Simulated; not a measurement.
# BeH2: a closer look at a trial structure

This session takes a relaxed cell of BeH2 and sets out to get its elastic tensor, locate the band edges and the effective masses and see how the gap depends on the functional.

Program: an electronic-structure code. Level of theory: DFT PBE, scalar-relativistic, plane waves, PAW, unless a step names another level. These are calculated values, not measurements.

1 further run of the same task is left out (set aside as unsound or not needed).

### 1 The system as given

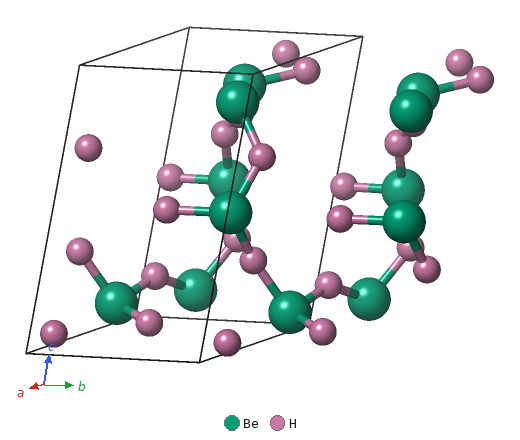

Start, viewed slightly off an axis; beryllium teal, hydrogen pink. 1×2×1 cells are drawn.

Structure file:

```cif
data_structure
_symmetry_space_group_name_H-M 'P2_1'
_symmetry_Int_Tables_number 4
_cell_length_a 6.5625
_cell_length_b 4.0326
_cell_length_c 6.7141
_cell_angle_alpha 90.000
_cell_angle_beta 118.497
_cell_angle_gamma 90.000
_cell_volume 156.15
loop_
_atom_site_label
_atom_site_type_symbol
_atom_site_symmetry_multiplicity
_atom_site_Wyckoff_symbol
_atom_site_fract_x
_atom_site_fract_y
_atom_site_fract_z
_atom_site_occupancy
Be1 Be 2 a 0.49936 0.67014 0.88559 1
Be2 Be 2 a 0.89274 0.95568 0.50453 1
Be3 Be 2 a 0.10839 0.37800 0.11499 1
H1 H 2 a 0.65978 0.76746 0.80933 1
H2 H 2 a 0.61125 0.44323 0.06959 1
H3 H 2 a 0.32774 0.50705 0.68868 1
H4 H 2 a 0.87861 0.06747 0.69885 1
H5 H 2 a 0.91484 0.60194 0.50603 1
H6 H 2 a 0.94970 0.10883 0.06556 1
```

It is the end of an earlier relaxation with the same method, from a generated guess; it is a trial structure. At a tolerance of 0.02 Å it has space group P2_1 (No. 4); it has 8.68 Å³/atom, an uncorrected energy of -0.03 eV/atom over the elements and, on its mesh, gap 5.78 eV.

### 2 Elastic constants, atoms relaxed

Input file input.yaml:

```yaml
crystal:
  lattice:
    - [6.5622004789, 0.0, 0.0020314555]
    - [0.0, 4.0325760598, 0.0]
    - [-3.204892604, 0.0, 5.8996264497]
  atoms:
    - { symbol: Be, position: [0.4993118367, 0.6700887415, 0.8855723808] }
    - { symbol: Be, position: [0.8927567469, 0.9556895536, 0.5045763287] }
    - { symbol: Be, position: [0.108402655, 0.3780187225, 0.1149716102] }
    - { symbol: Be, position: [0.891597345, 0.8780187225, 0.8850283898] }
    - { symbol: Be, position: [0.5006881633, 0.1700887415, 0.1144276192] }
    - { symbol: Be, position: [0.1072432531, 0.4556895536, 0.4954236713] }
    - { symbol: H, position: [0.6597338821, 0.7675122996, 0.8093275015] }
    - { symbol: H, position: [0.6112716873, 0.4431879932, 0.0695842966] }
    - { symbol: H, position: [0.3887283127, 0.9431879932, 0.9304157034] }
    - { symbol: H, position: [0.3277412392, 0.5069868139, 0.6886104071] }
    - { symbol: H, position: [0.8786430529, 0.0675255323, 0.6989095274] }
    - { symbol: H, position: [0.6722587608, 0.0069868139, 0.3113895929] }
    - { symbol: H, position: [0.9148537489, 0.6019417759, 0.5060663166] }
    - { symbol: H, position: [0.0851462511, 0.1019417759, 0.4939336834] }
    - { symbol: H, position: [0.9497235562, 0.1088440922, 0.0655948522] }
    - { symbol: H, position: [0.0502764438, 0.6088440922, 0.9344051478] }
    - { symbol: H, position: [0.3402661179, 0.2675122996, 0.1906724985] }
    - { symbol: H, position: [0.1213569471, 0.5675255323, 0.3010904726] }
basis:
  ecutwfc: 420
kpoints:
  mp_grid: { grid: [4, 6, 4] }
hamiltonian:
  xc: pbe
scf:
  occupations: { method: fixed }
output:
  forces: true
  stress: true
  eigenvalues: true
  polarization: {}
elastic:
  mode: relaxed_ion
  stencil: two_point
```

Run with:

```bash
$ dft run input.yaml --threads 1 --pin off --max-ram 2560MiB --backend cpu --events-out ev --progress --plain --runs-dir out
```

Standard output:

```text
Warning: RAYON_NUM_THREADS=1 ignored (pool sized by the plan → 1); use --threads N
Engine: dft, aarch64-unknown-linux-gnu
Pseudopotentials: kind: paw
Pseudopotential: Be, paw, valence charge 2, recommended cutoff 420 eV (normal), Be.paw
Pseudopotential: H, paw, valence charge 1, recommended cutoff 420 eV (normal), H.paw
Functional definition: PBE
  parameter kappa = 0.804
  parameter beta = 0.06672455060314922
  exchange = pbe_x(kappa = kappa, mu = beta*pi^2/3)
  correlation = pbe_c(beta = beta)
Crystal: 18 atoms, lattice volume = 156.146 Å³
Basis set: ecut = 420 eV, 3049 PW (Γ), exchange–correlation on 90×60×90 points (8 copies of the dense FFT grid, shifted against one another)
Bands: 30, of which v1, the nominal top of the filled ones, is band 12 counted from 1 (11 counted from 0)
Symmetry: 2 space group operations
Space group: P21 (ITA 4), of the structure as read, at distance tolerance 5.4e-5 Å
k-points: 40 of 96 (time reversal used)
Non-local potential: Be, projectors of the file, l = 0: 2, l = 1: 2, l = 2: 1
Non-local potential: H, projectors of the file, l = 0: 2, l = 1: 1
PAW form: soft (Blöchl's): semilocal exchange-correlation on the pseudo side does not see the compensation charge
PAW one-centre angular grid: Be, 110 points (default); XC on 64 Gauss nodes
PAW one-centre angular grid: H, 110 points (default); XC on 64 Gauss nodes
Initial density: superposition of atomic densities (neutral atoms: chi_scale 0, normalization atom), corrected by the library's trained network
Initial wavefunctions: pseudopotential atomic-orbital guess
Functional: x = pbe(κ = 0.804, μ = 0.2195149727645171), c = pbe(β = 0.06672455060314922)
SCF iter   1: F=—  HF=-747.646066 eV  |F-HF|=—  |Δ(HF+E_count)|=         —  Δρ=2.70e-3  dr2=1.95e-2  ethr=1.77e-3  ⟨swp⟩=4.3  Hψ=5112  notcnv=0  defer=559
preconditioner: auto → Resta (q_TF=auto, 1.997 Å⁻¹)  ε∞=2.6  [insulator: Δε(μ)=5.728 eV  Ē_g=11.636 eV  n_scr=26 (ndim 8)  ℏωp=14.6 eV  f_vac=0.056  ε∞_Penn≈2.6]
SCF iter   2: F=—  HF=-747.643059 eV  |F-HF|=—  |Δ(HF+E_count)|=   3.01e-3  Δρ=1.61e-3  dr2=5.81e-3  ethr=8.13e-5  ⟨swp⟩=2.2  Hψ=1671  notcnv=0  defer=640
SCF iter   3: F=—  HF=-747.642730 eV  |F-HF|=—  |Δ(HF+E_count)|=   3.29e-4  Δρ=3.30e-4  dr2=2.75e-4  ethr=2.42e-5  ⟨swp⟩=2.9  Hψ=1298  notcnv=0  defer=640
SCF iter   4: F=—  HF=-747.642758 eV  |F-HF|=—  |Δ(HF+E_count)|=   2.79e-5  Δρ=1.14e-4  dr2=3.13e-5  ethr=1.14e-6  ⟨swp⟩=2.6  Hψ=1271  notcnv=0  defer=623
SCF iter   5: F=—  HF=-747.642736 eV  |F-HF|=—  |Δ(HF+E_count)|=   2.15e-5  Δρ=1.43e-5  dr2=3.53e-7  ethr=1.30e-7  ⟨swp⟩=2.4  Hψ=1298  notcnv=0  defer=502
SCF iter   6: F=—  HF=-747.642737 eV  |F-HF|=—  |Δ(HF+E_count)|=   9.78e-7  Δρ=2.28e-6  dr2=1.21e-8  ethr=1.47e-9  ⟨swp⟩=2.0  Hψ=1218  notcnv=0  defer=442
SCF iter   7: F=—  HF=-747.642737 eV  |F-HF|=—  |Δ(HF+E_count)|=   1.25e-8  Δρ=5.56e-7  dr2=6.50e-10  ethr=5.04e-11  ⟨swp⟩=2.0  Hψ=1219  notcnv=0  defer=442
SCF iter   8: F=—  HF=-747.642737 eV  |F-HF|=—  |Δ(HF+E_count)|=  4.67e-10  Δρ=7.74e-8  dr2=1.25e-11  ethr=2.71e-12  ⟨swp⟩=2.0  Hψ=1210  notcnv=0  defer=442
SCF iter   9: F=—  HF=-747.642737 eV  |F-HF|=—  |Δ(HF+E_count)|=  1.66e-11  Δρ=1.14e-8  dr2=2.53e-13  ethr=5.19e-14 (applied; sched 1.00e-12)  ⟨swp⟩=2.0  Hψ=1225  notcnv=0  defer=442
SCF iter  10: F=-747.642737 eV  HF=-747.642737 eV  |F-HF|=3.41e-13  |Δ(HF+E_count)|=  1.14e-13  Δρ=1.92e-9  dr2=6.72e-15  ethr=1.00e-12  ⟨swp⟩=12.1  Hψ=7893  notcnv=0
SCF 1 converged in 10 iterations: F = -747.642737 eV  dr2 = 6.72e-15
relax step   1: F+E_penalty+E_count = -747.64273725 eV  Δ(F+E_penalty+E_count) = +0.000e0 eV  max|allowed force component| = 7.741e-4 eV/Å  Δτ_max = 0.0000 Å  (10 SCF iters, accepted)
[... from here on, the SCF cycles and remarks between the steps are left out, and one step in 5 is shown ...]
relax step   2: F+E_penalty+E_count = -747.64273889 eV  Δ(F+E_penalty+E_count) = -1.643e-6 eV  max|allowed force component| = 5.653e-4 eV/Å  Δτ_max = 0.0004 Å  (7 SCF iters, accepted)
relax step   5: F+E_penalty+E_count = -747.64274868 eV  Δ(F+E_penalty+E_count) = -2.466e-6 eV  max|allowed force component| = 1.704e-4 eV/Å  Δτ_max = 0.0011 Å  (7 SCF iters, accepted)
relax step   2: F+E_penalty+E_count = -747.64259209 eV  Δ(F+E_penalty+E_count) = -8.864e-5 eV  max|allowed force component| = 7.689e-3 eV/Å  Δτ_max = 0.0014 Å  (7 SCF iters, accepted)
relax step   1: F+E_penalty+E_count = -747.64249696 eV  Δ(F+E_penalty+E_count) = +0.000e0 eV  max|allowed force component| = 1.852e-2 eV/Å  Δτ_max = 0.0000 Å  (8 SCF iters, accepted)
relax step   6: F+E_penalty+E_count = -747.64261870 eV  Δ(F+E_penalty+E_count) = -1.938e-8 eV  max|allowed force component| = 1.829e-5 eV/Å  Δτ_max = 0.0001 Å  (6 SCF iters, accepted)
relax step   5: F+E_penalty+E_count = -747.64266515 eV  Δ(F+E_penalty+E_count) = -1.367e-7 eV  max|allowed force component| = 4.185e-5 eV/Å  Δτ_max = 0.0003 Å  (7 SCF iters, accepted)
relax step   5: F+E_penalty+E_count = -747.64263242 eV  Δ(F+E_penalty+E_count) = -1.368e-7 eV  max|allowed force component| = 4.142e-5 eV/Å  Δτ_max = 0.0003 Å  (7 SCF iters, accepted)
relax step   5: F+E_penalty+E_count = -747.64265182 eV  Δ(F+E_penalty+E_count) = -1.095e-7 eV  max|allowed force component| = 4.828e-5 eV/Å  Δτ_max = 0.0003 Å  (7 SCF iters, accepted)
relax step   5: F+E_penalty+E_count = -747.64263339 eV  Δ(F+E_penalty+E_count) = -1.091e-7 eV  max|allowed force component| = 4.982e-5 eV/Å  Δτ_max = 0.0002 Å  (7 SCF iters, accepted)
relax step   5: F+E_penalty+E_count = -747.64270938 eV  Δ(F+E_penalty+E_count) = -8.684e-9 eV  max|allowed force component| = 1.173e-5 eV/Å  Δτ_max = 0.0001 Å  (7 SCF iters, accepted)
relax step   5: F+E_penalty+E_count = -747.64270938 eV  Δ(F+E_penalty+E_count) = -8.684e-9 eV  max|allowed force component| = 1.173e-5 eV/Å  Δτ_max = 0.0001 Å  (7 SCF iters, accepted)
relax step   5: F+E_penalty+E_count = -747.64268472 eV  Δ(F+E_penalty+E_count) = -1.903e-7 eV  max|allowed force component| = 5.309e-5 eV/Å  Δτ_max = 0.0005 Å  (7 SCF iters, accepted)
relax step   2: F+E_penalty+E_count = -747.64268819 eV  Δ(F+E_penalty+E_count) = -2.781e-5 eV  max|allowed force component| = 5.259e-3 eV/Å  Δτ_max = 0.0009 Å  (7 SCF iters, accepted)
relax step   7: F+E_penalty+E_count = -747.64269743 eV  Δ(F+E_penalty+E_count) = +1.287e-10 eV  max|allowed force component| = 1.211e-4 eV/Å  Δτ_max = 0.0001 Å  (6 SCF iters, rejected (line search))
relax step   4: F+E_penalty+E_count = -747.64267991 eV  Δ(F+E_penalty+E_count) = +3.599e-5 eV  max|allowed force component| = 4.910e-3 eV/Å  Δτ_max = 0.0045 Å  (8 SCF iters, rejected (line search))
relax step   2: F+E_penalty+E_count = -747.64269252 eV  Δ(F+E_penalty+E_count) = -3.773e-5 eV  max|allowed force component| = 3.479e-3 eV/Å  Δτ_max = 0.0008 Å  (8 SCF iters, accepted)
relax step   7: F+E_penalty+E_count = -747.64271777 eV  Δ(F+E_penalty+E_count) = -5.347e-9 eV  max|allowed force component| = 1.646e-5 eV/Å  Δτ_max = 0.0000 Å  (6 SCF iters, accepted)
[... 11 lines left out ...]
SCF 93 converged in 10 iterations: F = -747.642718 eV  dr2 = 6.06e-17
NSCF: frozen V_eff on 53 k-points
NSCF: frozen V_eff on 42 k-points
SCF converged after 10 iterations
Free energy (F): -747.642749 eV
Harris-Foulkes:  -747.642749 eV  (|F-HF|=1.14e-13)
Internal energy: -747.642749 eV  (E = F + TS)
E sigma→0 (E₀):  -747.642749 eV
Fermi energy:    -2.137598 eV
--- Per-component energies (eV) ---
  E_band       = -103.822095
  E_kinetic    = 285.693355
  E_local      = -340.644748  (includes V_loc(G=0)·N_el)
  E_nonlocal   = 47.221029
  E_hartree    = 90.426028
  E_xc         = -223.642540
  E_vxc        = -259.831629  (∫ρ·V_xc dr)
  E_paw        = -364.229911  (= ΣΔE_a)
  E_vpaw       = -17.096025  (= ΣTr[D̂ρ^β])
  E_aug_tail   = -0.016133  (compensation charges beyond the density's cutoff)
  E_ewald      = -242.449829
  E_smearing   = -0.000000  (= −TS)
  E_closure    = -0.000000  (closes the sum)
  Σ components = -747.642749   (vs F -747.642749, Δ=0.00e0)
--- Forces (eV/Å), atoms counted from 1 ---
  atom   1  Be    -0.00001204     0.00000209    -0.00001332
  atom   2  Be    -0.00000601    -0.00000593    -0.00001280
  atom   3  Be    -0.00000493    -0.00000563    -0.00000820
  atom   4  Be     0.00000493    -0.00000563     0.00000820
  atom   5  Be     0.00001204     0.00000209     0.00001332
  atom   6  Be     0.00000601    -0.00000593     0.00001280
  atom   7  H     -0.00001976    -0.00000449     0.00000507
  atom   8  H      0.00000377     0.00001734    -0.00000834
  atom   9  H     -0.00000377     0.00001734     0.00000834
  atom  10  H      0.00000619     0.00000546     0.00000266
  atom  11  H      0.00000246     0.00000472     0.00000364
  atom  12  H     -0.00000619     0.00000546    -0.00000266
  atom  13  H      0.00001894    -0.00001445    -0.00000149
  atom  14  H     -0.00001894    -0.00001445     0.00000149
  atom  15  H     -0.00000400     0.00000308     0.00000036
  atom  16  H      0.00000400     0.00000308    -0.00000036
  atom  17  H      0.00001976    -0.00000449    -0.00000507
  atom  18  H     -0.00000246     0.00000472    -0.00000364
  max |Σ_I F_I| component: 4.40e-6 eV/Å
--- Stress (GPa, compression-positive) ---
       -0.001601      -0.000000      -0.001622
       -0.000000      -0.002929       0.000000
       -0.001648       0.000000      -0.001983
  P = ⅓ Tr σ = -0.0022 GPa (-0.022 kbar)
--- Band table (eV; the first three rows and the last of 40) ---
[... 4 lines left out ...]
--- Elastic constants: 6 strain directions × 2 members + reference (group order 2) ---
  dense FFT box of the reference and of every strained cell: 45×30×45
  strains applied: 11, 22, 33, 23, 13, 12; error gains: componentwise 1.00 (the most a stress slope's error grows in a printed constant), spectral 1.00 (1 for all six strains in a standard setting)
  reference relaxed by the batch: 8 steps; max|allowed force component| 7.74e-4 eV/Å at the deck's positions, 1.97e-5 at the last accepted step, 1.98e-5 by the solve of record
  largest displacement 6.9e-3 Å; the constants are those of the deck's cell at these positions:
  atoms:
    - { symbol: Be, position: [0.49923879869386867, 0.6699746013020638, 0.8855305809501823] }
    - { symbol: Be, position: [0.8927548083316537, 0.955731900559945, 0.5046114308186361] }
    - { symbol: Be, position: [0.10842252970736815, 0.3780576284026779, 0.11495852333195221] }
    - { symbol: Be, position: [0.8915774702926319, 0.8780576284026781, 0.8850414766680478] }
    - { symbol: Be, position: [0.5007612013061313, 0.16997460130206374, 0.11446941904981794] }
    - { symbol: Be, position: [0.10724519166834634, 0.455731900559945, 0.4953885691813638] }
    - { symbol: H, position: [0.6593686976162154, 0.7691104001713949, 0.8093321573820605] }
    - { symbol: H, position: [0.6116009464174396, 0.4422739506467945, 0.06905213495975046] }
    - { symbol: H, position: [0.38839905358256055, 0.9422739506467945, 0.9309478650402497] }
    - { symbol: H, position: [0.32793589257251854, 0.5068646799439803, 0.6883640055688539] }
    - { symbol: H, position: [0.8789305221366913, 0.06765590561137773, 0.6990881564788335] }
    - { symbol: H, position: [0.6720641074274813, 0.006864679943980344, 0.31163599443114615] }
    - { symbol: H, position: [0.9149485872466869, 0.6019728919708532, 0.5062162998346871] }
    - { symbol: H, position: [0.08505141275331324, 0.10197289197085327, 0.4937837001653128] }
    - { symbol: H, position: [0.9504703469763789, 0.10815356609091306, 0.06609789190321852] }
    - { symbol: H, position: [0.049529653023621, 0.6081535660909131, 0.9339021080967814] }
    - { symbol: H, position: [0.3406313023837845, 0.2691104001713947, 0.1906678426179395] }
    - { symbol: H, position: [0.12106947786330861, 0.5676559056113779, 0.3009118435211664] }
  C = ∂σ_k/∂η_j (tension-positive GPa; Voigt order 11 22 33 23 13 12):
        49.301     -0.499      5.102     -0.000      2.296     -0.000
        -0.511     56.886      3.790     -0.000      1.864     -0.000
         5.101      3.768     60.131     -0.000      0.152     -0.000
         0.000      0.000      0.000     27.356     -0.000     -1.774
         2.282      1.829      0.134      0.000     23.520     -0.000
         0.000      0.000      0.000     -1.764      0.000     16.128
  reference stress σ⁰ (GPa):      0.002      0.003      0.002     -0.000      0.002      0.000
  C* (energy form; C + prestress term) asymmetry max|C*_kj − C*_jk| = 3.334e-2 GPa — a small one proves nothing (zero by symmetry where the batch's group is 432, −43m or m−3m); a large one is finite-difference/SCF noise where every solve meets its electron count
  moduli (Voigt/Reuss/Hill, GPa): K = 20.34/19.98/20.16   G = 23.93/22.83/23.38   E = 50.59   ν = 0.082
  mechanically stable: yes (min eigenvalue of sym C = 15.86 GPa)
  e, the proper piezoelectric tensor (elastic.mode: relaxed_ion; C/m²; rows x y z; Voigt order 11 22 33 23 13 12):
       0.00000   -0.00000   -0.00000    0.00279   -0.00000   -0.00389
       0.00265   -0.11920   -0.03411    0.00000   -0.04645    0.00000
      -0.00000   -0.00000    0.00000    0.05421   -0.00000    0.02613
  ±, each entry's uncertainty from the finite density of the strings (C/m²), an estimate: the size of the correction for it that the entry includes:
       0.00000    0.00000    0.00000    0.00027    0.00000    0.00071
       0.00030    0.00086    0.00022    0.00000    0.00038    0.00000
       0.00000    0.00000    0.00000    0.00015    0.00000    0.00018
  the group's symmetry takes up to 3.6e-8 C/m² out of the measured responses: error of the strings' finite density and of the mesh across them, as far as it breaks the symmetry (raise kpoints.mp_grid and any string_points); the largest step of a string from the reference is 0.001 rad
  strain η (Voigt 11):  stress-route row diagonal C_11 = 49.30 GPa, energy-path curvature d²(F+E_count+ΔE)/dδ²/Ω₀ = 49.18 GPa
         δ    σ_11 (GPa)             F (eV)   n_scf  n_hpsi   n_pw
    -2.000e-3      -0.0972        -747.6426261      10   14868   3066   relax 6 steps, max|allowed force component| 1.89e-5 eV/Å
     2.000e-3       0.1000        -747.6426187      10   14906   3074   relax 6 steps, max|allowed force component| 1.83e-5 eV/Å
  strain η (Voigt 22):  stress-route row diagonal C_22 = 56.89 GPa, energy-path curvature d²(F+E_count+ΔE)/dδ²/Ω₀ = 57.12 GPa
         δ    σ_22 (GPa)             F (eV)   n_scf  n_hpsi   n_pw
    -2.000e-3      -0.1114        -747.6426652      10   14867   3074   relax 5 steps, max|allowed force component| 4.19e-5 eV/Å
     2.000e-3       0.1162        -747.6426324      10   14510   3078   relax 5 steps, max|allowed force component| 4.14e-5 eV/Å
  strain η (Voigt 33):  stress-route row diagonal C_33 = 60.13 GPa, energy-path curvature d²(F+E_count+ΔE)/dδ²/Ω₀ = 60.15 GPa
         δ    σ_33 (GPa)             F (eV)   n_scf  n_hpsi   n_pw
    -2.000e-3      -0.1187        -747.6426518      10   14907   3074   relax 5 steps, max|allowed force component| 4.83e-5 eV/Å
     2.000e-3       0.1218        -747.6426334      10   14443   3080   relax 5 steps, max|allowed force component| 4.98e-5 eV/Å
  strain η (Voigt 23):  stress-route row diagonal C_44 = 27.36 GPa, energy-path curvature d²(F+E_count+ΔE)/dδ²/Ω₀ = 27.36 GPa
         δ    σ_23 (GPa)             F (eV)   n_scf  n_hpsi   n_pw
    -2.000e-3      -0.0547        -747.6427094      10   18800   3076   relax 5 steps, max|allowed force component| 1.17e-5 eV/Å
     2.000e-3       0.0547        -747.6427094      10   18800   3076   relax 5 steps, max|allowed force component| 1.17e-5 eV/Å
  strain η (Voigt 13):  stress-route row diagonal C_55 = 23.52 GPa, energy-path curvature d²(F+E_count+ΔE)/dδ²/Ω₀ = 23.52 GPa
         δ    σ_13 (GPa)             F (eV)   n_scf  n_hpsi   n_pw
    -2.000e-3      -0.0454        -747.6426848      10   14475   3076   relax 8 steps, max|allowed force component| 5.39e-6 eV/Å
     2.000e-3       0.0487        -747.6426974      10   14450   3074   relax 8 steps, max|allowed force component| 5.21e-6 eV/Å
  strain η (Voigt 12):  stress-route row diagonal C_66 = 16.13 GPa, energy-path curvature d²(F+E_count+ΔE)/dδ²/Ω₀ = 16.13 GPa
         δ    σ_12 (GPa)             F (eV)   n_scf  n_hpsi   n_pw
    -2.000e-3      -0.0323        -747.6427178      10   18782   3076   relax 7 steps, max|allowed force component| 1.65e-5 eV/Å
     2.000e-3       0.0323        -747.6427178      10   18751   3076   relax 7 steps, max|allowed force component| 1.65e-5 eV/Å
--- Formal polarisation (Berry phase): one branch of a lattice of values; only differences between neighbouring runs are physical ---
  axis  mesh            electronic          ionic      p = total  spread (rad)  least overlap  resolved gap  δp at fixed H ≤   (phases in cycles; p mod 1; gap in eV; gap and δp judge the states as solved, not the mesh's step, its correction or the SCF's stop)
  b1    4×6×4           0.00000000    12.00000000    12.00000000      0.003429         0.9471        6.0483           7.9e-7
  b2    4×6×4           0.00774428    12.00711931    12.01486359      0.013988         0.9468        6.0483           1.1e-6
  b3    4×6×4           0.00000000    12.00000000    12.00000000      0.004444         0.9507        6.0483           8.2e-7
  quantum along a1:   0.04202618 e/Å² =    67.333363 µC/cm²
  quantum along a2:   0.02582575 e/Å² =    41.377415 µC/cm²
  quantum along a3:   0.04299793 e/Å² =    68.890280 µC/cm²
  P = (  0.25801373,   0.31029288,   0.45355052) e/Å² = (  413.383563,   497.143999,   726.668052) µC/cm²  (mod the quanta)
```

Wall time 21 min (1 thread of Arm Neoverse V1, shared host); peak memory 0.53 GiB.

Derived from the tensor and the density, 0.704 g/cm³, with v_l = √((B+4G/3)/ρ), v_t = √(G/ρ), v_m = [(2/v_t³+1/v_l³)/3]^(−1/3) and Θ = (ħ/k_B)·v_m·(6π²n/V)^(1/3):

| quantity | value |
| --- | --- |
| bulk modulus B | 20.2 GPa |
| shear modulus G | 23.4 GPa |
| B/G | 0.86 |
| universal anisotropy index | 0.26 |
| sound speeds v_l, v_t | 8542, 5764 m/s |
| Debye temperature Θ | 912 K |

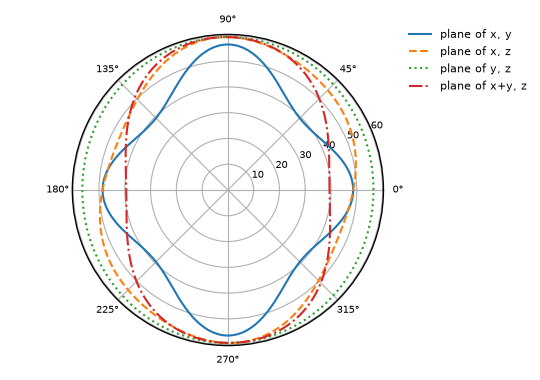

Young's modulus (GPa, as the radius) by direction in planes through the Cartesian axes; the angle runs from the first direction named to the second, and planes that repeat another are left out.

Proper relaxed-ion piezoelectric tensor e (C/m²; columns xx yy zz yz xz xy; signs follow the cell's orientation):

```
x    0.000  0.000  0.000  0.003  0.000 -0.004
y    0.003 -0.119 -0.034  0.000 -0.046  0.000
z    0.000  0.000  0.000  0.054  0.000  0.026
```

Strain coefficients d = e·C⁻¹ (pC/N):

```
x    0.00  0.00  0.00  0.09  0.00 -0.23
y    0.16 -2.01 -0.45  0.00 -1.83  0.00
z    0.00  0.00  0.00  2.10  0.00  1.85
```

[end of part 1 of 2]
